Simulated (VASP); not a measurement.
**GaN (F-43m): a series in biaxial strain in the (001) plane**

Strain engineering needs slopes: what does biaxial strain in the (001) plane do to the lattice and the band edges of GaN?

Calculated with VASP 6.6.1; LDA; plane waves and PAW (Ga_d, N); cell typed or built by script, in the first sound run; inputs show where later runs differ.

**1. Starting point**

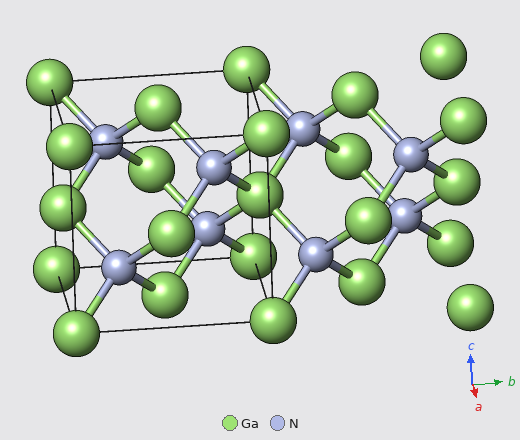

Start, viewed slightly off an axis; gallium green, nitrogen light blue. 1×2×1 cells are drawn. This picture shows the conventional cell, with its axes. Bonds to atoms that aren't drawn are left out. Some periodic images of atoms are drawn too.

Structure file:

```xyz
2
Lattice="0.0000 2.2500 2.2500 2.2500 0.0000 2.2500 2.2500 2.2500 0.0000" Properties=species:S:1:pos:R:3 pbc="T T T"
Ga    0.0000    0.0000    0.0000
N     1.1250    1.1250    1.1250
```

**2. Relax the crystal, LDA**

The series starts from the cell that this level prefers, so that zero strain is near zero stress.

This step took 2 runs in a row; the last is shown.

Level: LDA; plane waves and PAW (Ga_d, N); cell typed or built by script.

The input, INCAR:

```
SYSTEM = GaN
PREC = Accurate
ENCUT = 600
EDIFF = 1E-07
NELM = 120
ISMEAR = 0
SIGMA = 0.02
LREAL = .FALSE.
ALGO = Normal
GGA = CA
NBANDS = 15
LASPH = .TRUE.
LORBIT = 11
LWAVE = .FALSE.
LCHARG = .FALSE.
KPAR = 16
IBRION = 2
NSW = 40
ISIF = 3
EDIFFG = -0.005
POTIM = 0.4
```

The input, POSCAR:

```
GaN
1.0
    0.0000000000      2.2313343091      2.2313343091
    2.2313343091      0.0000000000      2.2313343091
    2.2313343091      2.2313343091      0.0000000000
Ga N
1 1
Direct
    0.0000000000      0.0000000000      0.0000000000
    0.2500000000      0.2500000000      0.2500000000
```

The input, KPOINTS:

```
Automatic mesh
0
Gamma
11 11 11
0 0 0
```

PAW data sets: Ga_d and N (LDA family, release 64).

Run with:

```
$ mpirun -np 16 vasp_std
```

The log of the run:

```text
[banner, memory and clock lines left out]
running   16 mpi-ranks, on    1 nodes
[...]
|                                                                             |
|           W    W    AA    RRRRR   N    N  II  N    N   GGGG   !!!           |
|           W    W   A  A   R    R  NN   N  II  NN   N  G    G  !!!           |
|           W    W  A    A  R    R  N N  N  II  N N  N  G       !!!           |
|           W WW W  AAAAAA  RRRRR   N  N N  II  N  N N  G  GGG   !            |
|           WW  WW  A    A  R   R   N   NN  II  N   NN  G    G                |
|           W    W  A    A  R    R  N    N  II  N    N   GGGG   !!!           |
|                                                                             |
|     For optimal performance we recommend to set                             |
|       NCORE = 2 up to number-of-cores-per-socket                            |
|     NCORE specifies how many cores store one orbital (NPAR=cpu/NCORE).      |
|     This setting can greatly improve the performance of VASP for DFT.       |
[...]
|     Unfortunately you need to use the default for GW and RPA                |
|     calculations (for HF NCORE is supported but not extensively tested      |
|     yet).                                                                   |
|                                                                             |

 LDA part: xc-table for (Slater(with rela. corr.)+CA(PZ))
 , standard interpolation
 POSCAR, INCAR and KPOINTS ok, starting setup
[...]
entering main loop
       N       E                     dE             d eps       ncg     rms          rms(c)
DAV:   1     0.857532580153E+02    0.85753E+02   -0.10353E+04  1880   0.234E+03
DAV:   2    -0.962955588987E+01   -0.95383E+02   -0.88750E+02  1925   0.361E+02
DAV:   3    -0.159400123772E+02   -0.63105E+01   -0.62836E+01  1827   0.774E+01
DAV:   4    -0.160128846994E+02   -0.72872E-01   -0.72858E-01  2165   0.873E+00
[...]
DAV:  11    -0.139446167820E+02    0.68215E-04   -0.22576E-04  2527   0.281E-01    0.128E-02
DAV:  12    -0.139446187308E+02   -0.19488E-05   -0.17683E-05  1939   0.487E-02    0.284E-03
DAV:  13    -0.139446186893E+02    0.41553E-07   -0.66328E-07  2552   0.156E-02
   1 F= -.13944619E+02 E0= -.13944619E+02  d E =-.139446E+02
[...]
reached required accuracy - stopping structural energy minimisation
```

Elapsed: 3.8 s, on 16 MPI ranks of Intel Xeon 6975P-C (Granite Rapids), shared host; peak memory 2.5 GiB; 34 s of CPU time.

Lines that name or quote the potential files are left out of all logs, and their timing lines are given in words.

From OUTCAR (step 2):

```text
  Total        0.0013546      0.0013546      0.0013546      0.0000000      0.0000000     -0.0000000
  in kB        0.0976818      0.0976818      0.0976818      0.0000000      0.0000000     -0.0000000
  external PRESSURE =       0.0976818 kB  Pullay stress =       0.0000000 kB

 POSITION                                       TOTAL-FORCE (eV/Angst)
 -----------------------------------------------------------------------------------
      0.00000      0.00000      0.00000        -0.000000     -0.000000     -0.000000
      1.11567      1.11567      1.11567         0.000000      0.000000      0.000000
 -----------------------------------------------------------------------------------
    total drift:                               -0.000000     -0.000000      0.000000

  FREE ENERGIE OF THE ION-ELECTRON SYSTEM (eV)
  ---------------------------------------------------
  free  energy   TOTEN  =       -13.9446186893 eV

  energy  without entropy=      -13.9446186893  energy(sigma->0) =      -13.94461869

 reached required accuracy - stopping structural energy minimisation

[... 3 further parts left out ...]
[key lines of the parts left out:]
E-fermi :   5.4486
```

Read from the output:

```
energy(sigma→0) of the program : -13.9446 eV
stress, compression positive   : xx, yy, zz 0.01, 0.01, 0.01 GPa
volume                         : 22.219 Å³
ionic steps                    : 1
```

**3. Strain along the normal, LDA**

One member in full: the plane is strained by 2 %, and the strain along the normal is moved by secant steps until the normal stress is under 0.012 GPa or five steps are spent; the atoms relax at each step.

This step took 3 runs, each at a new trial strain with the atoms of the one before; the last is shown.

Level: LDA; plane waves and PAW (Ga_d, N); cell typed or built by script.

INCAR: that of step 2 with these lines changed.

```diff
@@ -15,7 +15,7 @@
 LCHARG = .FALSE.
-KPAR = 16
-IBRION = 2
-NSW = 40
-ISIF = 3
-EDIFFG = -0.005
-POTIM = 0.4
+KPAR = 4
+IBRION = 1
+NSW = 25
+ISIF = 2
+EDIFFG = -0.004
+POTIM = 0.3
```

The input, POSCAR:

```
GaN
1.0
    0.0000000000      2.2759609950      2.1808988780
    2.2759609950      0.0000000000      2.1808988780
    2.2759609950      2.2759609950      0.0000000000
Ga N
1 1
Direct
    0.0000000000      0.0000000000      0.0000000000
    0.2500000000      0.2500000000      0.2500000000
```

KPOINTS is that of step 2.

Run with:

```
$ mpirun -np 4 vasp_std
```

The log of the run:

```text
[banner, memory and clock lines left out]
running    4 mpi-ranks, on    1 nodes
[...]
LDA part: xc-table for (Slater(with rela. corr.)+CA(PZ))
 , standard interpolation
 POSCAR, INCAR and KPOINTS ok, starting setup
[...]
entering main loop
       N       E                     dE             d eps       ncg     rms          rms(c)
DAV:   1     0.853829347440E+02    0.85383E+02   -0.10216E+04  4235   0.234E+03
DAV:   2    -0.976075659423E+01   -0.95144E+02   -0.88908E+02  4298   0.354E+02
DAV:   3    -0.158951429813E+02   -0.61344E+01   -0.61052E+01  4256   0.759E+01
DAV:   4    -0.159648777104E+02   -0.69735E-01   -0.69715E-01  4763   0.856E+00
[...]
DAV:  11    -0.139307216180E+02    0.78097E-04   -0.24901E-04  5740   0.303E-01    0.195E-02
DAV:  12    -0.139307235241E+02   -0.19061E-05   -0.18324E-05  4291   0.483E-02    0.822E-03
DAV:  13    -0.139307234388E+02    0.85282E-07   -0.75572E-07  5935   0.145E-02
   1 F= -.13930723E+02 E0= -.13930723E+02  d E =-.139307E+02
 BRION: g(F)=  0.228E-46 g(S)=  0.000E+00
 reached required accuracy - stopping structural energy minimisation
```

The job ended after 11 s (4 MPI ranks; peak memory 0.69 GiB).

Parts of OUTCAR (step 3):

```text
  Total       -0.7141586     -0.7141586     -0.0000307      0.0000000     -0.0000000      0.0000000
  in kB      -50.6419117    -50.6419117     -0.0021801      0.0000000     -0.0000000      0.0000000
  external PRESSURE =     -33.7620012 kB  Pullay stress =       0.0000000 kB

 POSITION                                       TOTAL-FORCE (eV/Angst)
 -----------------------------------------------------------------------------------
      0.00000      0.00000      0.00000        -0.000000     -0.000000     -0.000000
      1.13798      1.13798      1.09045         0.000000      0.000000      0.000000
 -----------------------------------------------------------------------------------
    total drift:                                0.000000      0.000000     -0.000000

  FREE ENERGIE OF THE ION-ELECTRON SYSTEM (eV)
  ---------------------------------------------------
  free  energy   TOTEN  =       -13.9307234388 eV

  energy  without entropy=      -13.9307234388  energy(sigma->0) =      -13.93072344

[... 1 part as in an earlier step ...]

[... 3 further parts left out ...]
[key lines of the parts left out:]
E-fermi :   5.4461
```

Numbers from this step:

```
energy(sigma→0) of the program : -13.9307 eV
stress, compression positive   : xx, yy, zz -5.06, -5.06, 0.00 GPa
ionic steps                    : 1
```

**4. Band edges, HSE06**

Short lines in KPOINTS_OPT sample the zone centre along and across the axis, for masses, and the other valleys.

Level: HSE06; plane waves and PAW (Ga_d, N); cell typed or built by script.

The input, INCAR:

```
SYSTEM = GaN
PREC = Accurate
ENCUT = 600
EDIFF = 1E-06
NELM = 100
ISMEAR = 0
SIGMA = 0.02
LREAL = .FALSE.
ALGO = Normal
LHFCALC = .TRUE.
AEXX = 0.25
GGA = PE
HFSCREEN = 0.2
LASPH = .TRUE.
NBANDS = 14
PRECFOCK = Fast
LWAVE = .FALSE.
LCHARG = .FALSE.
KPAR = 4
```

POSCAR is that of step 3.

The input, KPOINTS:

```
Automatic mesh
0
Gamma
6 6 6
0 0 0
```

The input, KPOINTS_OPT:

```
Line mode
6
Line-mode
Reciprocal
  0.00000000   0.00000000   0.00000000
  0.01735504   0.01735504   0.00000000

  0.00000000   0.00000000   0.00000000
 -0.00000000  -0.01811152  -0.01811152

  0.31000000   0.31000000   0.00000000
  0.50000000   0.50000000   0.00000000

  0.00000000   0.31000000   0.31000000
  0.00000000   0.50000000   0.50000000

  0.45000000   0.45000000   0.45000000
  0.50000000   0.50000000   0.50000000

  0.45000000   0.00000000   0.00000000
  0.50000000   0.00000000   0.00000000

  0.42500000   0.42500000   0.00000000
  0.42500000   0.44311152   0.01811152

  0.50000000   0.50000000   0.50000000
  0.48719322   0.51280678   0.50000000
```

Run with:

```
$ mpirun -np 4 vasp_std
```

The log of the run:

```text
[banner, memory and clock lines left out]
running    4 mpi-ranks, on    1 nodes
[...]
|                                                                             |
|               ----> ADVICE to this user running VASP <----                  |
|                                                                             |
|     You enforced a specific xc type in the INCAR file but a different       |
|     [... a line on the potential file left out ...]
|     I HOPE YOU KNOW WHAT YOU ARE DOING!                                     |
|                                                                             |

 LDA part: xc-table for (Slater+PW92), standard interpolation
 found WAVECAR, reading the header
 POSCAR, INCAR and KPOINTS ok, starting setup
[...]
reading WAVECAR
 the WAVECAR file was read successfully
 initial charge from wavefunction
 entering main loop
       N       E                     dE             d eps       ncg     rms          rms(c)
DAV:   1    -0.147828763617E+02   -0.14783E+02   -0.11128E+00  1122   0.313E+01    0.907E-01
DAV:   2    -0.147667670540E+02    0.16109E-01   -0.81377E-02  1190   0.673E+00    0.572E-01
DAV:   3    -0.147605091724E+02    0.62579E-02   -0.14447E-02  1068   0.270E+00    0.321E-01
DAV:   4    -0.147600920867E+02    0.41709E-03   -0.22060E-03  1268   0.925E-01    0.177E-01
[...]
DAV:   8    -0.147597848402E+02    0.79213E-05   -0.26841E-06   900   0.286E-02    0.154E-02
DAV:   9    -0.147597823832E+02    0.24569E-05   -0.92352E-07   522   0.145E-02    0.915E-03
DAV:  10    -0.147597815826E+02    0.80067E-06   -0.71760E-07   474   0.953E-03
   1 F= -.14759782E+02 E0= -.14759782E+02  d E =-.162901E-13
 Start KPOINTS_OPT (optional k-point list driver)
k-point batch [1-30\48]
       N       E                     dE             ncg
DAV:   1     0.341741579118E+03   -0.14624E+05      896
DAV:   2    -0.318153131074E+04   -0.35233E+04      990
DAV:   3    -0.346568023559E+04   -0.28415E+03      912
DAV:   4    -0.347146977860E+04   -0.57895E+01     1016
DAV:   5    -0.347153323301E+04   -0.63454E-01     1026
DAV:   6    -0.347153454882E+04   -0.13158E-02     1196
DAV:   7    -0.347153457583E+04   -0.27019E-04      934
DAV:   8    -0.347153457678E+04   -0.94594E-06      798
k-point batch [31-48\48]
       N       E                     dE             ncg
DAV:   1     0.951038593079E+04   -0.14419E+05      542
DAV:   2     0.737606084762E+04   -0.21343E+04      582
DAV:   3     0.721598070699E+04   -0.16008E+03      576
DAV:   4     0.721230072475E+04   -0.36800E+01      568
DAV:   5     0.721226469960E+04   -0.36025E-01      606
DAV:   6     0.721226407940E+04   -0.62020E-03      662
DAV:   7     0.721226406859E+04   -0.10812E-04      498
DAV:   8     0.721226406818E+04   -0.40271E-06      442
```

Wall time 8.4 min (4 MPI ranks); peak memory 1.1 GiB.

OUTCAR, selected parts (step 4):

```text
  LATTYP: Found a body centered tetragonal cell.
 ALAT       =     3.2186949066
 C/A-ratio  =     1.3551448281

 Subroutine GETGRP returns: Found  8 space group operations
 (whereof  8 operations were pure point group operations)

The static configuration has the point symmetry D_2d.

 Found     30 irreducible k-points:

   k-points           NKPTS =     30   k-points in BZ     NKDIM =    216   number of bands    NBANDS=     14

   dimension x,y,z NGX =    28 NGY =   28 NGZ =   28
   dimension x,y,z NGXF=    56 NGYF=   56 NGZF=   56

   ENCUT  =  600.0 eV  44.10 Ry    6.64 a.u.   6.30  6.30  6.43*2*pi/ulx,y,z

   NELECT =      18.0000    total number of electrons

  exchange ACFDT corr.  =         0.00000000  see jH, gK, PRB 81, 115126

 E-fermi :   4.8888

 k-point     1 :       0.0000    0.0000    0.0000
  band No.  band energies     occupation
    ...
      5     -10.6915      2.00000
      6     -10.6902      2.00000
      7       4.6139      2.00000
      8       4.6139      2.00000
      9       4.7953      2.00000
     10       7.7635      0.00000
     11      16.6301      0.00000
     12      16.7441      0.00000
     13      16.7441      0.00000
     14      24.2517      0.00000

 k-point     2 :       0.1667    0.0000    0.0000
  band No.  band energies     occupation
    ...
      5     -10.6914      2.00000
      6     -10.6901      2.00000
      7       2.2751      2.00000
      8       4.2905      2.00000
      9       4.4686      2.00000
     10       9.4226      0.00000
     11      15.6035      0.00000
     12      17.0347      0.00000
     13      17.1933      0.00000
     14      22.8079      0.00000

 POSITION                                       TOTAL-FORCE (eV/Angst)
 -----------------------------------------------------------------------------------
      0.00000      0.00000      0.00000        -0.000000     -0.000000     -0.000000
      1.13798      1.13798      1.09045         0.000000      0.000000      0.000000
 -----------------------------------------------------------------------------------
    total drift:                                0.000001      0.000001     -0.000005

  FREE ENERGIE OF THE ION-ELECTRON SYSTEM (eV)
  ---------------------------------------------------
  free  energy   TOTEN  =       -14.7597815826 eV

  energy  without entropy=      -14.7597815826  energy(sigma->0) =      -14.75978158

[... 1 part as in an earlier step ...]

[... 7 further parts left out ...]
```

Read from the output:

```
energy(sigma→0) of the program : -14.7598 eV
```

**5. The table**

Hybrid runs start from orbitals of a short LDA run, not shown.

Runs beyond LDA use the data sets made with LDA; this shifts their levels slightly, and their total energies have another zero.

The other members went through these steps as far as the tables show, with the same cutoff and, step by step, the same mesh; 42 runs are not shown. The session took 5.6 core hours (wall time by ranks) on a shared machine.

| in-plane strain (%) | strain along the normal (%) | in-plane stress, tension positive (GPa) | energy above the unstrained row (meV/atom) | gap on the mesh, LDA (eV) |
| --- | --- | --- | --- | --- |
| -2.000 | 2.152 | -5.837 | 8.157 | 1.988 |
| -1.500 | 1.625 | -4.300 | 4.575 | 1.976 |
| -1.000 | 1.092 | -2.818 | 2.055 | 1.964 |
| -0.500 | 0.551 | -1.386 | 0.540 | 1.952 |
| 0 | 0.000 | -0.010 | 0.000 | 1.940 |
| 0.500 | -0.551 | 1.330 | 0.404 | 1.878 |
| 1.000 | -1.113 | 2.618 | 1.719 | 1.818 |
| 1.500 | -1.683 | 3.862 | 3.907 | 1.760 |
| 2.000 | -2.260 | 5.064 | 6.948 | 1.703 |

Slopes at zero strain, from cubics through all rows: strain ratio -1.103, stress over strain 272 GPa. For a cubic crystal strained in (001) the ratio is −2C₁₂/C₁₁.

Band edges at HSE06, counted from the valence-band top at Γ, with one row partly withheld:

| in-plane strain (%) | gap (eV) | conduction band at Γ (eV) | Δ or X valley along z (eV) | Δ or X valley along x (eV) | L valley along [111] (eV) | L valley along [-111] (eV) | second valence level below the top (eV) | third valence level below the top (eV) |
| --- | --- | --- | --- | --- | --- | --- | --- | --- |
| -2.000 | 3.289 | 3.289 | 4.650 | 4.345 | 6.350 | 6.350 | 0.000 | 0.211 |
| -1.500 | 3.272 | 3.272 | 4.607 | 4.381 | 6.354 | 6.354 | 0.000 | 0.155 |
| -1.000 | 3.255 | 3.255 | 4.567 | 4.418 | 6.352 | 6.352 | 0.000 | 0.102 |
| -0.500 | ? | ? | 4.528 | 4.454 | 6.342 | 6.342 | 0.000 | 0.050 |
| 0 | 3.221 | 3.221 | 4.492 | 4.492 | 6.327 | 6.327 | 0.000 | 0.000 |
| 0.500 | 3.155 | 3.155 | 4.409 | 4.481 | 6.258 | 6.258 | 0.048 | 0.048 |
| 1.000 | 3.091 | 3.091 | 4.331 | 4.473 | 6.184 | 6.184 | 0.094 | 0.094 |
| 1.500 | 3.029 | 3.029 | 4.256 | 4.466 | 6.107 | 6.107 | 0.138 | 0.138 |
| 2.000 | 2.968 | 2.968 | 4.186 | 4.462 | 6.027 | 6.027 | 0.181 | 0.181 |

Conduction masses, in electron masses:

| in-plane strain (%) | conduction mass at Γ, along the axis | conduction mass at Γ, across it |
| --- | --- | --- |
| -2.000 | 0.212 | 0.207 |
| -1.500 | 0.210 | 0.206 |
| -1.000 | 0.207 | 0.204 |
| -0.500 | 0.204 | 0.203 |
| 0 | 0.202 | 0.202 |
| 0.500 | 0.200 | 0.201 |
| 1.000 | 0.196 | 0.200 |
| 1.500 | 0.193 | 0.197 |
| 2.000 | 0.190 | 0.196 |

**6. Fit and prediction**

The quantity to fit is the conduction level at Γ above the mean of the three top valence levels at HSE06: 3.359, 3.324, 3.289, 3.221, 3.187, 3.154, 3.121, 3.089 eV in the rows shown.

A least-squares parabola through the 8 rows shown, with e the strain in %: E = 8.34e-4 e² − 0.06749 e + 3.221 (eV), r.m.s. residual 9.4e-5 eV.

For the withheld row, e = -0.5, the fit gives 3.2545 eV.

**7. The withheld row**

The calculation gives 3.2544 eV, so the prediction is 0.0001 eV too high.

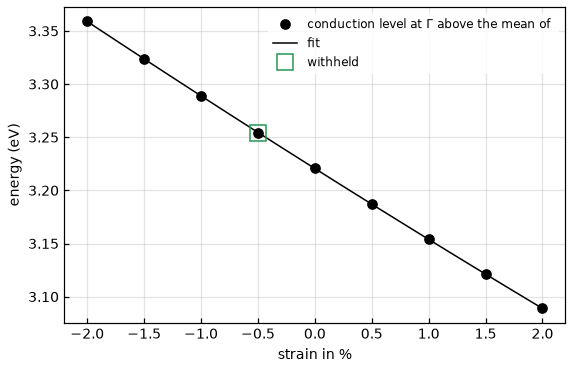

The rows, the fit and the withheld row.

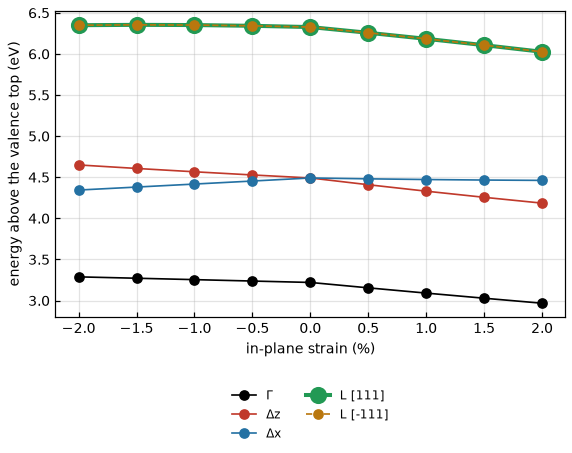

Conduction valleys at HSE06.

**8. What came out**

| Quantity | Value |
| --- | --- |
| ratio of normal to in-plane strain | -1.103 |
| biaxial modulus | 272 GPa |
| gap of the unstrained cell, HSE06 | 3.22 eV |
| slope at zero strain of the conduction level at Γ above the mean of the three top valence levels, HSE06 | -67 meV per % |
| error of the predicted row | 0.1 meV |
| valence shear potential \|b\|, HSE06 | 1.55 eV |

**Reading.** As a check, the curvature of the energy gives 271 GPa for the same modulus (energy per volume = M × strain²), 0 % from the slope of the stress. At HSE06 the lowest conduction valley is Γ throughout, and the gap runs between 2.97 and 3.29 eV. Without spin-orbit coupling the three valence levels split by 3|b| times the difference of the strains; the rows within 1 % give |b| = 1.55 eV. Hole masses are left out throughout, since the top bands are degenerate or cross in many series; of conduction masses, those of the Γ, L and (for Si and Ge under (001) strain) Δ valleys are kept where they change by under an eighth between rows. HSE06 ran on a coarser mesh than the semilocal levels. Spin-orbit coupling is left out at HSE06, so the valence splittings there lack it. Δ or X levels are the lowest on their line, refined by a parabola unless they lie at X; the gap is read from all points sampled and can differ from the lowest valley by some meV, or by tens of meV where strain moves the valence top off Γ. Temperature, zero-point motion and excitons are left out.

[Lines on the potential files, build, host, timing and source positions are cut from VASP's logs without a mark.]

[Logs are printed without paths, hosts, clocks, repeated set-up lines and the standing remarks that a program may print on its own settings, such as how far it seeks lower states.]

[Hosts, paths, dates, database ids (printed as entryN), source tags and the programs' standing remarks are cut or masked in the printed files.]

[In band tables of VASP the shares of atoms and orbitals are scaled to a sum of 1 inside the atoms' spheres.]
